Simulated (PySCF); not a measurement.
## Electronic structure of CH₈BN₂OSi (SMILES BN[Si](N)OC) (doublet) in real space

```
atom    x (Å)    y (Å)    z (Å)
   B   2.7978  -0.0492  -0.1257
   N   1.5294  -0.6130  -0.1735
  Si   0.0693  -0.0692   0.6151
   N  -0.3065   1.6178   0.5486
   O  -1.0504  -0.8984  -0.2471
   C  -2.4319  -0.8055  -0.1150
   H   2.9523   0.9112   0.5298
   H   3.6765  -0.5226  -0.7415
   H   1.4052  -1.4554  -0.7182
   H   0.3111   2.2559   1.0246
   H  -0.5465   1.9963  -0.3626
   H  -2.8849  -1.0969  -1.0640
   H  -2.7402   0.2104   0.1377
   H  -2.7820  -1.4818   0.6695
```

Geometry: GFN2-xTB.

All numbers below come from UKS B3LYP, pcH-1 on B C H N O Si, non-relativistic, mean-field spin-orbit, GIAO in PySCF.

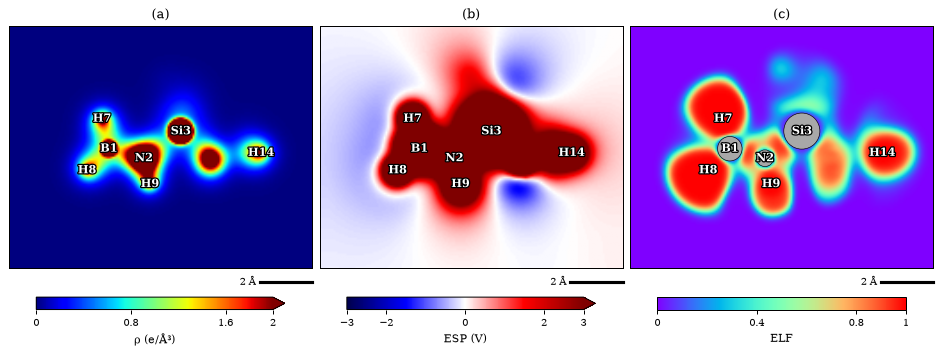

Figure 1. (a) total electron density; (b) electrostatic potential; (c) ELF on the plane of atoms N2, B1 and H7. Grey discs cover the atomic cores in the ELF map.

**What do the fields say about this system?**

Atoms in the plane: B, N, Si and H.
B–N (1.39 Å): ρ at the midpoint is about 2 e/Å³; the ELF peaks at about 0.90 between the atoms; a short, strongly polar bond.
Si–N (1.75 Å): ρ at the midpoint is about 1.1 e/Å³; the ELF peaks at about 0.95 between the atoms: a shared but strongly polarised pair.
N–H (1.01 Å): the density is about 2.8 e/Å³ at the midpoint; the ELF climbs to about 1 towards the hydrogen, as it does in any bond to H; a covalent bond by its length.
B–H (1.17 Å): the density is about 1.3 e/Å³ at the midpoint; the ELF climbs to about 1 towards the hydrogen (an ordinary covalent bond to hydrogen).
The ELF also peaks beside O5, away from the bonds: non-bonding electrons, paired or unpaired.
In this plane, outside the dense part of the molecule, the potential is most negative (−1.5 V) near O5, which lies off the plane.

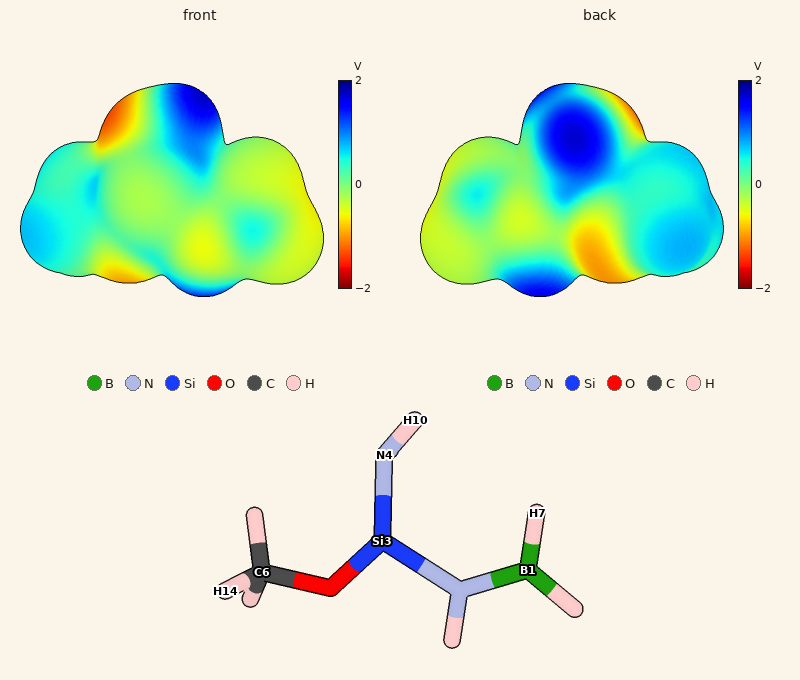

Figure 2. The molecular electrostatic potential painted on the density surface at 0.002 e/bohr³, seen from the front and from behind; red is negative and blue positive. The bare structure is drawn below in the same view.

**Describe the electrostatic potential map.**

The most negative region (about −1.2 V) lies over N4, the most positive (about +1.7 V) over H10 and H11. N4 is a likely acceptor of a hydrogen bond.

The PySCF run behind this (14 atoms in its input) took 41 s (wall time) on one thread of Intel Xeon Platinum 8488C, with a peak memory of 0.9 GiB. The host was shared with other jobs, which can slow a run.
